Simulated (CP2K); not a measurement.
**BNH3F3 (SMILES [NH3+][B-](F)(F)F) at PBE/DZVP-MOLOPT-SR-GTH (core potential)**

What is the energy change on altering one bond length of BNH3F3 at PBE/DZVP-MOLOPT-SR-GTH (core potential)? 

The results are computed with CP2K 2026.2.

3 further runs of the same task are left out: 2 that didn't finish, 1 set aside as unsound or not needed.

### 1 The molecule

BNH3F3: 8 atoms, total charge 0, spin state singlet. As SMILES, `[NH3+][B-](F)(F)F`. The shape is that of a PBE0-D4/def2-TZVP optimisation.

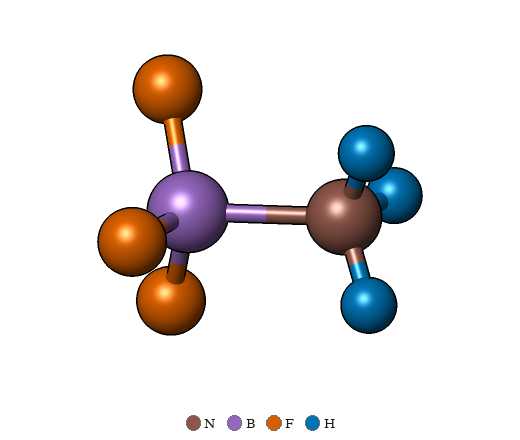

Viewed from a chosen angle; nitrogen brown, boron purple, fluorine orange, hydrogen blue.

### 2 The energy at PBE/DZVP-MOLOPT-SR-GTH (core potential)

Input file qs.inp:

```
&GLOBAL
    PROJECT qs
    RUN_TYPE ENERGY
    PRINT_LEVEL MEDIUM
&END

&FORCE_EVAL
    METHOD QUICKSTEP
    &DFT
        BASIS_SET_FILE_NAME BASIS_MOLOPT
        POTENTIAL_FILE_NAME GTH_POTENTIALS
        CHARGE 0
        MULTIPLICITY 1
        &QS
            METHOD GPW
            EPS_DEFAULT 1.0E-10
        &END
        &MGRID
            CUTOFF 400
            REL_CUTOFF 50
            NGRIDS 4
        &END
        &POISSON
            PERIODIC NONE
            POISSON_SOLVER MULTIPOLE
        &END
        &SCF
            SCF_GUESS ATOMIC
            EPS_SCF 1.0E-06
            MAX_SCF 150
            ADDED_MOS 3
            &DIAGONALIZATION
                ALGORITHM STANDARD
            &END
            &MIXING
                METHOD BROYDEN_MIXING
                ALPHA 0.3
                NBUFFER 4
            &END
        &END
        &XC
            &XC_FUNCTIONAL PBE
            &END
        &END
        &PRINT
            &MOMENTS
                PERIODIC F
                REFERENCE COM
                MAX_MOMENT 1
            &END
            &MO ON
                ENERGIES T
                OCCUPATION_NUMBERS T
                NDIGITS 6
                &EACH
                    QS_SCF 0
                &END
                ADD_LAST NUMERIC
            &END
            &HIRSHFELD OFF
            &END
        &END
    &END
    &SUBSYS
        &CELL
            ABC [angstrom] 9.8 9.3 10.2
            PERIODIC NONE
        &END
        &COORD
            N      4.277800     4.424000     5.864300
            B      5.311100     4.515100     4.550500
            F      6.300700     3.616000     4.840500
            F      4.528200     4.164300     3.484700
            F      5.723200     5.819700     4.539200
            H      3.499300     5.063700     5.740600
            H      4.773300     4.671000     6.715300
            H      3.915300     3.480300     5.957900
        &END
        &KIND N
            BASIS_SET DZVP-MOLOPT-SR-GTH-q5
            POTENTIAL GTH-PBE-q5
        &END
        &KIND B
            BASIS_SET DZVP-MOLOPT-SR-GTH-q3
            POTENTIAL GTH-PBE-q3
        &END
        &KIND F
            BASIS_SET DZVP-MOLOPT-SR-GTH-q7
            POTENTIAL GTH-PBE-q7
        &END
        &KIND H
            BASIS_SET DZVP-MOLOPT-SR-GTH-q1
            POTENTIAL GTH-PBE-q1
        &END
    &END
&END
```

On the command line:

```sh
$ OMP_NUM_THREADS=1 cp2k.psmp qs.inp > qs.out
```

The program printed:

```text
CP2K| version string:                                       CP2K version 2026.2
 CP2K| Input file name                                                    qs.inp

 GLOBAL| Basis set file name                                        BASIS_MOLOPT
 GLOBAL| Potential file name                                      GTH_POTENTIALS
 GLOBAL| Coordinate file name                                      __STD_INPUT__
 GLOBAL| Method name                                                        CP2K
 GLOBAL| Project name                                                         qs
 GLOBAL| Run type                                                         ENERGY
 GLOBAL| FFT library                                                       FFTW3
 GLOBAL| Diagonalization library                                       ScaLAPACK
 GLOBAL| Global print level                                               MEDIUM
 GLOBAL| Total number of message passing processes                             1
 GLOBAL| Number of threads for this process                                    1
 GLOBAL| CPU model name                                 Intel(R) Xeon(R) 6975P-C

 CELL| Volume [angstrom^3]:                                           929.628000
 CELL| Vector a [angstrom]:       9.800     0.000     0.000   |a| =     9.800000
 CELL| Vector b [angstrom]:       0.000     9.300     0.000   |b| =     9.300000
 CELL| Vector c [angstrom]:       0.000     0.000    10.200   |c| =    10.200000
 CELL| Angle (b,c), alpha [degree]:                                    90.000000
 CELL| Angle (a,c), beta  [degree]:                                    90.000000
 CELL| Angle (a,b), gamma [degree]:                                    90.000000
 CELL| Numerically orthorhombic:                                             YES
 CELL| Periodicity                                                          NONE

 GENERATE|  Preliminary Number of Bonds generated:                             0
 GENERATE|  Achieved consistency in connectivity generation.

 PW_GRID| Information for grid number                                          1
 PW_GRID| Cutoff [a.u.]                                                     30.6
 PW_GRID| spherical cutoff:                                                   NO
 PW_GRID|   Bounds   1              0      49                Points:          50
 PW_GRID|   Bounds   2              0      49                Points:          50
 PW_GRID|   Bounds   3              0      49                Points:          50
 PW_GRID| Volume element (a.u.^3)  0.5019E-01     Volume (a.u.^3)      6273.4408
 PW_GRID| Grid span                                                    HALFSPACE

 DFT| Spin restricted Kohn-Sham (RKS) calculation                            RKS
 DFT| Multiplicity                                                             1
 DFT| Number of spin states                                                    1
 DFT| Charge                                                                   0
 DFT| Self-interaction correction (SIC)                                       NO
 DFT| Cutoffs: density                                              1.000000E-10
 DFT|          gradient                                             1.000000E-10
 DFT|          tau                                                  1.000000E-10
 DFT|          cutoff_smoothing_range                               0.000000E+00
 DFT| XC density smoothing                                                  NONE
 DFT| XC derivatives                                                          PW

 FUNCTIONAL| PBE:

 QS| Method:                                                                 GPW
 QS| Density plane wave grid type                        NON-SPHERICAL FULLSPACE
 QS| Number of grid levels:                                                    4
 QS| Density cutoff [a.u.]:                                                200.0
 QS| Multi grid cutoff [a.u.]: 1) grid level                               200.0
 QS|                           2) grid level                                66.7
 QS|                           3) grid level                                22.2
 QS|                           4) grid level                                 7.4
 QS| Grid level progression factor:                                          3.0
 QS| Relative density cutoff [a.u.]:                                        25.0
 QS| Interaction thresholds: eps_pgf_orb:                                1.0E-05
 QS|                         eps_filter_matrix:                          0.0E+00
 QS|                         eps_core_charge:                            1.0E-12
 QS|                         eps_rho_gspace:                             1.0E-10
 QS|                         eps_rho_rspace:                             1.0E-10
 QS|                         eps_gvg_rspace:                             1.0E-05
 QS|                         eps_ppl:                                    1.0E-02
 QS|                         eps_ppnl:                                   1.0E-07

 ATOMIC KIND INFORMATION

  1. Atomic kind: N                                     Number of atoms:       1

     Orbital Basis Set                                     DZVP-MOLOPT-SR-GTH-q5

       Number of orbital shell sets:                                           1
       Number of orbital shells:                                               5
       Number of primitive Cartesian functions:                                5
[... 148 lines left out ...]
  Step     Update method      Time    Convergence         Total energy    Change
[... 1 line left out ...]
  Decoupling Energy:                                               0.0000023425
[... 1 line left out ...]
  Decoupling Energy:                                               0.0000215564
[... 1 line left out ...]
  Decoupling Energy:                                               0.0001589602
[... 1 line left out ...]
  Decoupling Energy:                                               0.0005408383
[... 1 line left out ...]
  Decoupling Energy:                                               0.0007923326
[... 1 line left out ...]
  Decoupling Energy:                                               0.0011626053
[... 1 line left out ...]
  Decoupling Energy:                                               0.0013194657
[... 1 line left out ...]
  Decoupling Energy:                                               0.0014992150
[... 1 line left out ...]
  Decoupling Energy:                                               0.0015543724
[... 1 line left out ...]
  Decoupling Energy:                                               0.0015670659
[... 1 line left out ...]
  Decoupling Energy:                                               0.0015622000
[... 1 line left out ...]
  Decoupling Energy:                                               0.0015523794
[... 1 line left out ...]
  Decoupling Energy:                                               0.0015504183
[... 1 line left out ...]
  Decoupling Energy:                                               0.0015506084
[... 1 line left out ...]
  Decoupling Energy:                                               0.0015519901
[... 1 line left out ...]
  Decoupling Energy:                                               0.0015541107
[... 1 line left out ...]
  Decoupling Energy:                                               0.0015548772
[... 1 line left out ...]
  Decoupling Energy:                                               0.0015557573
[... 1 line left out ...]
  Decoupling Energy:                                               0.0015560158
[... 1 line left out ...]
  Decoupling Energy:                                               0.0015560043
[... 1 line left out ...]
  Decoupling Energy:                                               0.0015558953
[... 1 line left out ...]
  Decoupling Energy:                                               0.0015558348
[... 1 line left out ...]
  Decoupling Energy:                                               0.0015558295
[... 2 lines left out ...]
  *** SCF run converged in    23 steps ***

  Electronic density on regular grids:        -32.0000000659       -0.0000000659
  Core density on regular grids:               31.9999999987       -0.0000000013
  Total charge density on r-space grids:       -0.0000000672
  Total charge density g-space grids:          -0.0000000672

  Overlap energy of the core charge distribution:               0.00000123518307
  Self energy of the core charge distribution:               -228.07877786713715
  Core Hamiltonian energy:                                     65.63358213408171
  Hartree energy:                                              93.78111732286726
  Exchange-correlation energy:                                -18.82715354855104

  Total energy:                                               -87.49123072355614

 MO| EIGENVALUES AND OCCUPATION NUMBERS
 MO|
 MO|  Index      Eigenvalue [a.u.]        Eigenvalue [eV]             Occupation
 MO|      1              -1.092909             -29.739554               2.000000
 MO|      2              -1.051838             -28.621975               2.000000
 MO|      3              -1.051815             -28.621354               2.000000
[... 15 lines of this table left out ...]
 MO|     19               0.099621               2.710836               0.000000
 MO| Sum:                                                              32.000000
 MO| E(Fermi):           -0.295394 a.u.         -8.038076 eV
 MO| Band gap:            0.335938 a.u.          9.141336 eV

 !-----------------------------------------------------------------------------!
                     Mulliken Population Analysis

 #  Atom  Element  Kind  Atomic population                           Net charge
       1     N        1          5.052551                             -0.052551
       2     B        2          2.579218                              0.420782
       3     F        3          7.273785                             -0.273785
[... 4 lines of this table left out ...]
       8     H        4          0.849191                              0.150809
 # Total charge                             32.000000                 -0.000000

 !-----------------------------------------------------------------------------!

 ELECTRIC/MAGNETIC MOMENTS
  Reference Point [Bohr]              9.89191498      8.51961202      8.78293231
  Charges
    Electronic=    -32.00000000    Core=    32.00000000    Total=    -0.00000000
  Dipoles are based on the traditional operator.
  Dipole moment [Debye]
    X= -0.3758425E+01 Y= -0.3349719E+00 Z=  0.4773314E+01  Total=      6.0846109

 ENERGY| Total FORCE_EVAL ( QS ) energy [hartree]            -87.491230723556143

 MEMORY| Estimated peak process memory [MiB]                                1179

 -------------------------------------------------------------------------------
 ----                             MULTIGRID INFO                            ----
 -------------------------------------------------------------------------------
 count for grid        1:          17741          cutoff [a.u.]          200.00
 count for grid        2:           7162          cutoff [a.u.]           66.67
 count for grid        3:           4172          cutoff [a.u.]           22.22
 count for grid        4:            904          cutoff [a.u.]            7.41
 total gridlevel count  :          29979

 -------------------------------------------------------------------------------
 -                                                                             -
 -                                T I M I N G                                  -
 -                                                                             -
 -------------------------------------------------------------------------------
 SUBROUTINE                       CALLS  ASD         SELF TIME        TOTAL TIME
                                MAXIMUM       AVERAGE  MAXIMUM  AVERAGE  MAXIMUM
 CP2K                                 1  1.0    0.090    0.090   27.943   27.943
 qs_energies                          1  2.0    0.000    0.000   27.460   27.460
 scf_env_do_scf                       1  3.0    0.000    0.000   26.990   26.990
 scf_env_do_scf_inner_loop           23  4.0    0.002    0.002   26.990   26.990
 qs_ks_update_qs_env                 23  5.0    0.000    0.000   19.634   19.634
 rebuild_ks_matrix                   23  6.0    0.000    0.000   19.631   19.631
 qs_ks_build_kohn_sham_matrix        23  7.0    0.004    0.004   19.631   19.631
 qs_vxc_create                       23  8.0    0.001    0.001   14.377   14.377
 xc_vxc_pw_create                    23  9.0    0.227    0.227   14.376   14.376
 fft_wrap_pw1pw2                    419 10.1    0.005    0.005   13.524   13.524
 fft_wrap_pw1pw2_200                278 11.4    0.334    0.334   13.085   13.085
 xc_rho_set_and_dset_create          23 10.0    0.242    0.242    8.435    8.435
 xc_pw_derive                       138 11.0    0.001    0.001    7.875    7.875
 fft3d_s                            420 12.1    6.692    6.692    6.709    6.709
 xc_pw_divergence                    23 10.0    0.001    0.001    5.604    5.604
 -------------------------------------------------------------------------------

 -------------------------------------------------------------------------------
```

It took 29 s on 1 thread of Intel Xeon 6975P-C (Granite Rapids), shared host; peak memory 1.1 GiB.

(Continued in part 2 of 2.)
